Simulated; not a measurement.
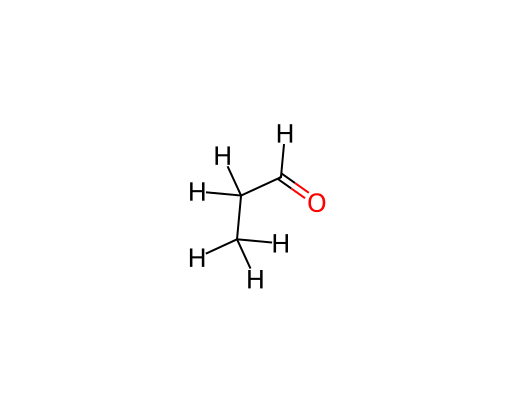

Write the SMILES.

CCC=O

What is the molecular formula?

C3H6O.

An optimisation with PBE0-D4/def2-TZVP gave a structure of which point group?

C1. Other conformers may differ.

The parts below concern this one geometry. Atoms keep their numbers from picture to picture. The geometry was computed by an optimisation with PBE0-D4/def2-TZVP.

## Dipole moment

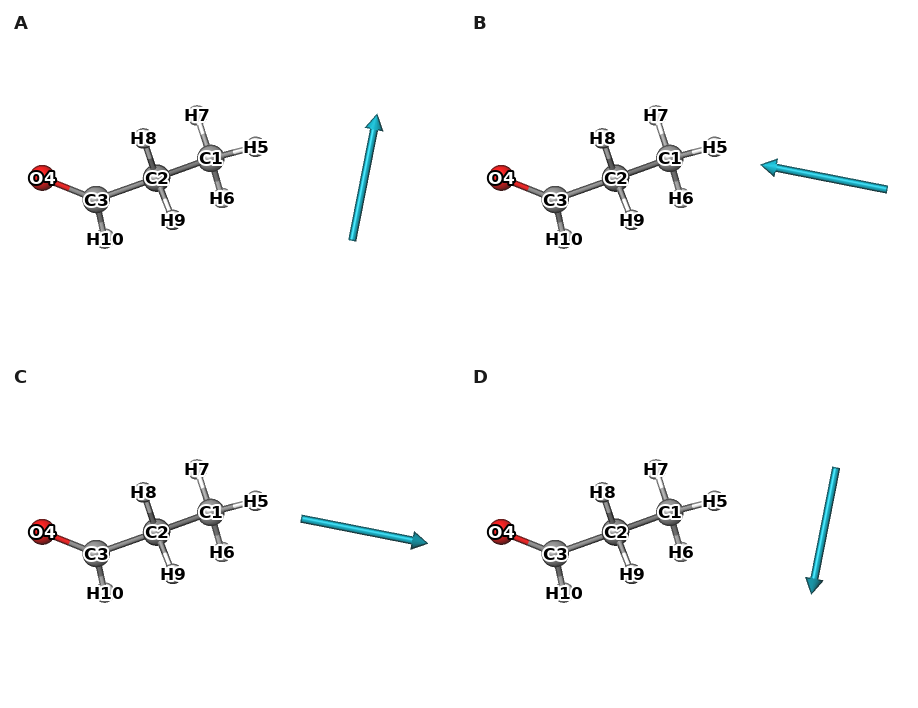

The same molecule four times, each with an arrow. Level of theory: RKS PBE-D4/def2-TZVPP.

Which arrow points along the dipole moment, from the negative to the positive end?

C. The dipole moment is 2.77 D; it points from the side of O4 to the side of H5 (the outermost atoms at the two ends).

## Charges

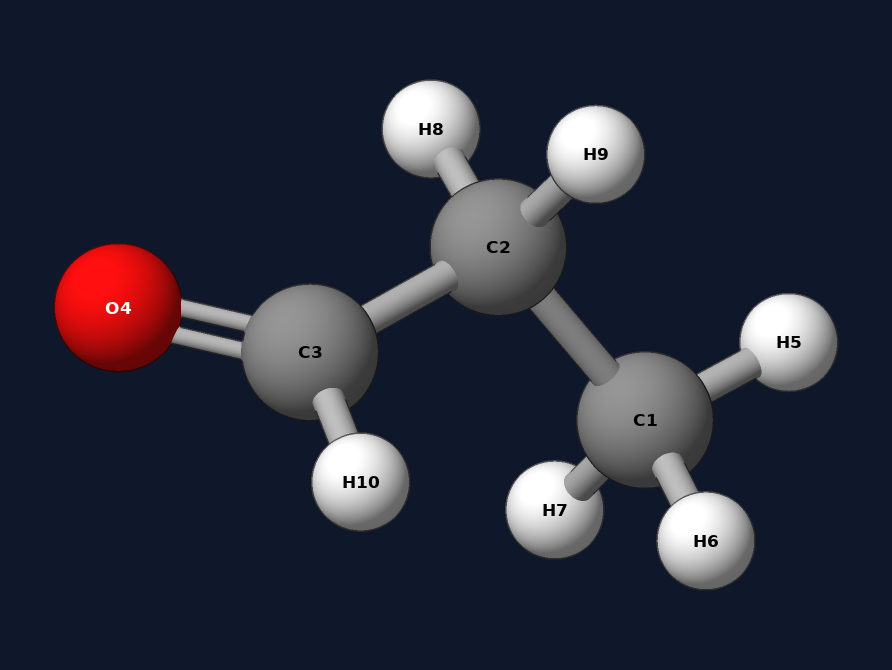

The questions are on Mulliken charges. Level of theory: RKS B3LYP-D4/def2-TZVPP.

Which atom carries the highest charge (most positive or least negative)?

C3 (0.10 e).

And the lowest?

C1, O4 (−0.26 e).

List the Mulliken charges.

```
atom  value (e)
  C1      −0.26
  C2      −0.03
  C3       0.10
  O4      −0.26
  H5       0.09
  H6       0.08
  H7       0.09
  H8       0.07
  H9       0.07
 H10       0.04
```

## Vibrations

Harmonic vibrations computed with RKS PBE0-D4/def2-TZVP at a stationary point of the same level.

How many vibrational modes are there, and where do they lie?

24 modes: 76, 213, 325, 513, 760, 879, 921, 1037, 1138, 1161, 1270, 1324, 1403, 1421, 1457, 1492, 1497, 1845, 2870, 3036, 3054, 3113, 3133, 3139 cm⁻¹.

Mulliken values depend strongly on the basis set and can even reverse the polarity of a bond.

Wall time of the runs with 10 atoms in the input: PBE-D4/def2-TZVPP single point, 1.1 s; B3LYP-D4/def2-TZVPP single point, 1.8 s; PBE0-D4/def2-TZVP relaxation, 11 s; PBE0-D4/def2-TZVP vibrational analysis, 49 s. They ran on 4 threads of Arm Neoverse V2. Launch command: `dft run in.yaml --threads 4 --pin off --events-out ev --progress --plain --max-ram 10444MiB`. Each time covers all that its run computed. The hosts were shared, and the program was a development build.
